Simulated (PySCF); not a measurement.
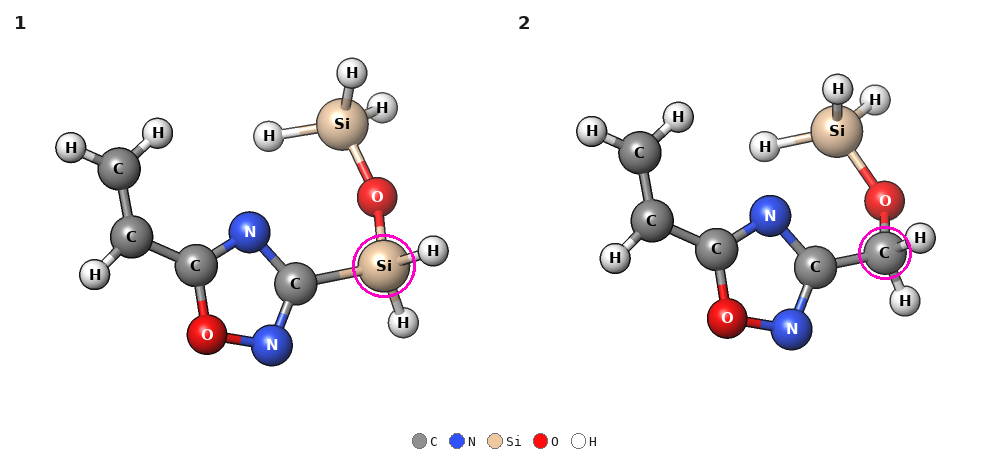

2 molecules with one skeleton, seen from the same side and at one scale; the atom that differs is circled. Each species is neutral and a spin singlet. Computed geometries: GFN2-xTB optimisations, one conformation each. Properties computed with PySCF 2.14.0.

One atom differs, called X below: Si in panel 1, C in panel 2. Their formulas are C4H8N2O2Si2 (`C=Cc1nc([SiH2]O[SiH3])no1`), C5H8N2O2Si (`C=Cc1nc(CO[SiH3])no1`).

### In which is the mean length of X–H larger (GFN2-xTB)?

In panel 1 (X = Si).

### In which is the dipole moment larger (PBE0/pcSseg-1)?

In panel 2 (X = C).

Give the values. With GFN2-xTB: length of X–C (Å), mean length of X–H (Å), length of X–O (Å), angle H–X–H (°). With PBE0/pcSseg-1: dipole moment (D), HOMO energy (Kohn–Sham orbital) (eV), HOMO–LUMO gap (eV), Hirshfeld charge of X (e), GIAO shielding of the C bonded to X (ppm).

| quantity | 1 (Si) | 2 (C) | 2 − 1 |
| --- | --- | --- | --- |
| length of X–C (Å) | 1.882 | 1.485 | −0.397 |
| mean length of X–H (Å) | 1.460 | 1.098 | −0.362 |
| length of X–O (Å) | 1.613 | 1.384 | −0.229 |
| angle H–X–H (°) | 115.6 | 108.4 | −7.2 |
| dipole moment (D) | 2.66 | 3.01 | +0.35 |
| HOMO energy (Kohn–Sham orbital) (eV) | −7.75 | −7.85 | −0.10 |
| HOMO–LUMO gap (eV) | 5.86 | 5.78 | −0.08 |
| Hirshfeld charge of X (e) | 0.42 | 0.01 | −0.41 |
| GIAO shielding of the C bonded to X (ppm) | 14.8 | 12.0 | −2.8 |

The geometry is semi-empirical. Around Si such bond lengths and angles can be off by a tenth of an ångström or more and by several degrees, and values that hang on the shape move with them.

Time and hardware: of two timed runs behind this (PBE0/pcSseg-1 NMR shielding; inputs of 18 atoms), the shorter took 87 s of wall time and the longer 94 s, on one thread of Arm Neoverse N1. The hosts were shared with other jobs, which can slow a run.
